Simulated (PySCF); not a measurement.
**NMR shielding calculation of C$_{5}$H$_{11}$ClSi**

The run: NMR shielding calculation of C$_{5}$H$_{11}$ClSi. Method and program: GIAO PBE0/IGLO-II NMR shielding, non-relativistic, gas phase (PySCF 2.14.0).

The geometry comes from this level: GFN2-xTB. Figures and captions count atoms from 1; the log counts them from 0 in places.

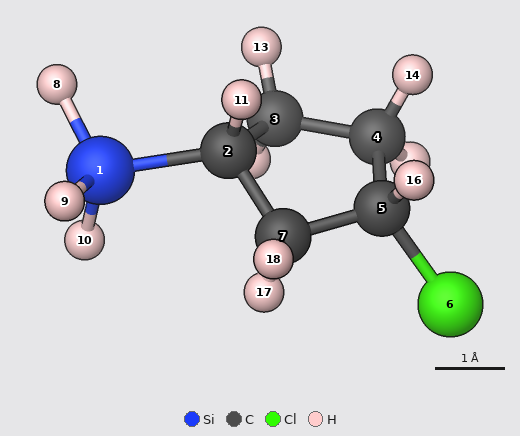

*The structure (ball-and-stick view, seen at a tilt; atoms are numbered from 1 in the order of the input).*

Bond lengths as drawn: C–C 1.53 to 1.54 Å, C–Cl 1.79 Å, C–H 1.09 to 1.10 Å, C–Si 1.90 Å and H–Si 1.46 Å.

The input:
```
{"job": {"kind": "nmr", "xc": "PBE0", "basis": "IGLO-II", "pop": true}, "charge": 0, "multiplicity": 1}
Si     1.434497    -0.553409    -1.929981
C      0.710679     0.071567    -0.284707
C      0.178247    -1.031629     0.633162
C     -0.729429    -0.305151     1.636838
C     -1.093730     1.032215     0.971583
Cl    -2.859487     1.306135     0.942982
C     -0.513627     0.972537    -0.440857
H      2.554985    -1.449261    -1.639182
H      1.895955     0.593741    -2.712333
H      0.390309    -1.274547    -2.658965
H      1.474274     0.633064     0.264914
H     -0.408298    -1.743953     0.051093
H      0.978581    -1.579192     1.128333
H     -0.206675    -0.122053     2.575700
H     -1.621802    -0.887428     1.861463
H     -0.681636     1.876148     1.528440
H     -1.238356     0.506341    -1.110642
H     -0.273247     1.961192    -0.829497
```

The first line tells a small driver script what to run in PySCF; the rest is the geometry in Å.

Run on 1 CPU thread, shared host.

Launched with:
```bash
OMP_NUM_THREADS=1 python <driver script> task.json out
```

What the program printed:
```
coarse grid: 15504 points
cycle   1  E = -946.2785745431  dE =  6.007e-01  |g| = 4.138e-01  |ddm| = 3.203e+00
cycle   2  E = -946.2720797633  dE =  6.495e-03  |g| = 4.265e-01  |ddm| = 7.100e-01
cycle   3  E = -946.3152789830  dE = -4.320e-02  |g| = 7.017e-02  |ddm| = 3.946e-01
cycle   4  E = -946.3163077133  dE = -1.029e-03  |g| = 2.459e-02  |ddm| = 9.267e-02
cycle   5  E = -946.3164330138  dE = -1.253e-04  |g| = 6.021e-03  |ddm| = 3.000e-02
cycle   6  E = -946.3164393147  dE = -6.301e-06  |g| = 2.475e-03  |ddm| = 6.328e-03
final grid: 138808 points
cycle   7  E = -946.3341382078  dE = -8.740e-05  |g| = 6.969e-03  |ddm| = 3.240e-02
cycle   8  E = -946.3341341805  dE =  4.027e-06  |g| = 7.715e-03  |ddm| = 1.110e-02
cycle   9  E = -946.3341480554  dE = -1.387e-05  |g| = 1.026e-03  |ddm| = 6.549e-03
cycle  10  E = -946.3341482561  dE = -2.007e-07  |g| = 2.914e-04  |ddm| = 1.235e-03
cycle  11  E = -946.3341482737  dE = -1.756e-08  |g| = 9.555e-05  |ddm| = 3.240e-04
cycle  12  E = -946.3341482758  dE = -2.096e-09  |g| = 2.063e-05  |ddm| = 8.606e-05
cycle  13  E = -946.3341482759  dE = -9.891e-11  |g| = 4.526e-06  |ddm| = 2.278e-05
```

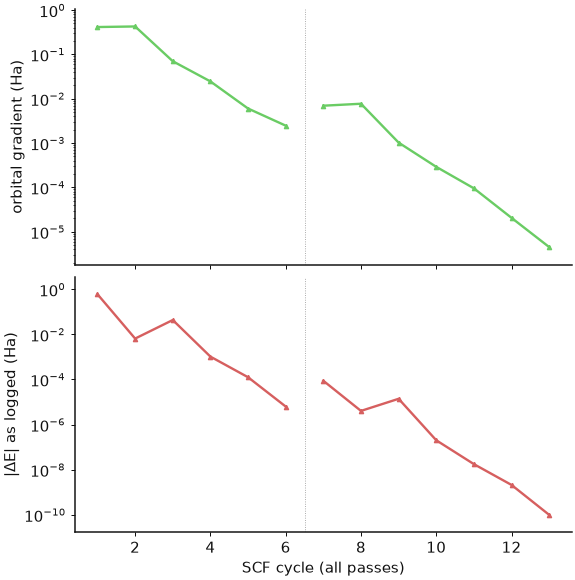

*Convergence of the self-consistent field: orbital gradient and size of the energy change against the SCF cycle. The dotted line marks the change from a coarse to the final integration grid.*

The first 6 cycles use a coarse grid, the final grid takes over at cycle 7, and the field converges after 13 cycles in all.

```
converged SCF energy = -946.3341482759

GIAO shielding tensors (ppm)
atom      isotropic    diamagn.    paramagn.     s11        s22        s33       span
  0 Si     415.652     880.688    -465.036    376.409    402.301    468.246     91.836
  1 C      162.677     245.659     -82.981    138.681    172.472    176.879     38.198
  2 C      155.745     243.618     -87.873    128.403    161.471    177.361     48.957
  3 C      147.575     243.340     -95.764    108.334    157.403    176.988     68.653
  4 C      125.332     239.181    -113.849     90.333    130.055    155.606     65.273
  5 Cl     767.316    1146.616    -379.300    600.689    639.304   1061.955    461.267
  6 C      141.192     243.386    -102.194    109.673    142.506    171.397     61.724
  7 H       27.799      29.216      -1.417     24.239     25.765     33.393      9.154
  8 H       27.775      29.193      -1.418     24.191     25.793     33.340      9.149
  9 H       28.129      29.525      -1.397     25.002     26.695     32.689      7.686
 10 H       30.947      31.959      -1.013     27.617     28.262     36.961      9.344
 11 H       30.333      31.375      -1.042     25.151     30.018     35.830     10.679
 12 H       30.248      30.927      -0.680     24.846     28.703     37.194     12.348
 13 H       29.667      29.832      -0.166     24.661     28.538     35.801     11.141
 14 H       29.995      29.884       0.111     24.743     30.085     35.158     10.415
 15 H       27.781      29.190      -1.409     23.197     27.626     32.521      9.325
 16 H       30.379      31.072      -0.693     24.807     32.213     34.118      9.312
 17 H       29.625      30.707      -1.082     24.766     29.364     34.743      9.977
```

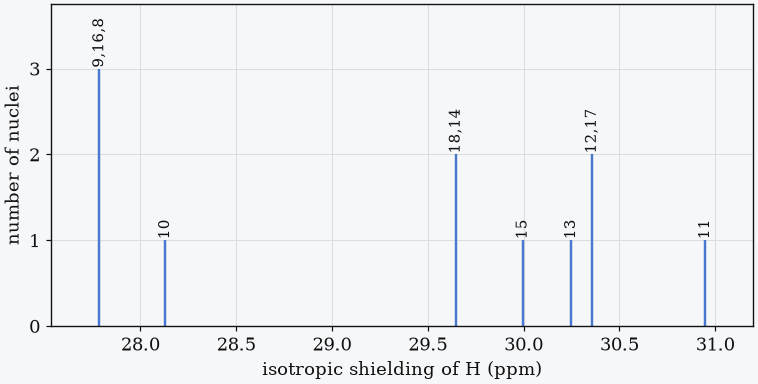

*Isotropic shieldings of the hydrogen nuclei in this fixed geometry, labelled by atom number; shielding grows to the right, so chemical shift grows to the left.*

The least shielded is H9 (27.8 ppm), the most shielded H11 (30.9 ppm).

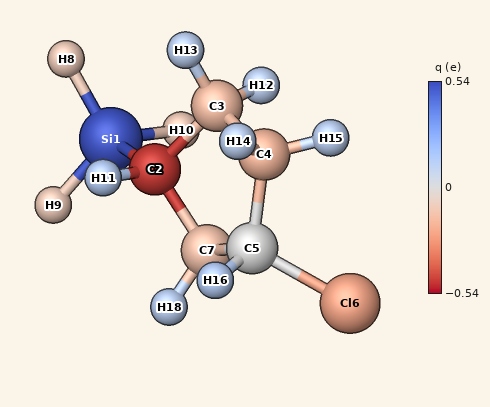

*Mulliken charges, as the colour of each atom (ball-and-stick view, seen at a tilt; atoms are numbered from 1 in the order of the input; Mulliken charges depend strongly on the basis).*

By element: Si +0.51, C −0.47 to 0.00, Cl −0.23 and H −0.10 to +0.13 e.

Summary:

```tsv
quantity	value
outcome	converged
total energy	−946.334148 hartree
HOMO	−7.91 eV
LUMO	0.54 eV
dipole moment	1.85 D
isotropic shielding, Si	415.7 ppm
isotropic shielding, C	125.3 to 162.7 ppm
isotropic shielding, Cl	767.3 ppm
isotropic shielding, H	27.8 to 30.9 ppm
wall time	39 s
peak memory	1 GiB
```

Remarks:

Settings chosen away from the usual ones: PBE0/IGLO-II.

Hardware used: one thread of Arm Neoverse V2. The machine was shared with other jobs.
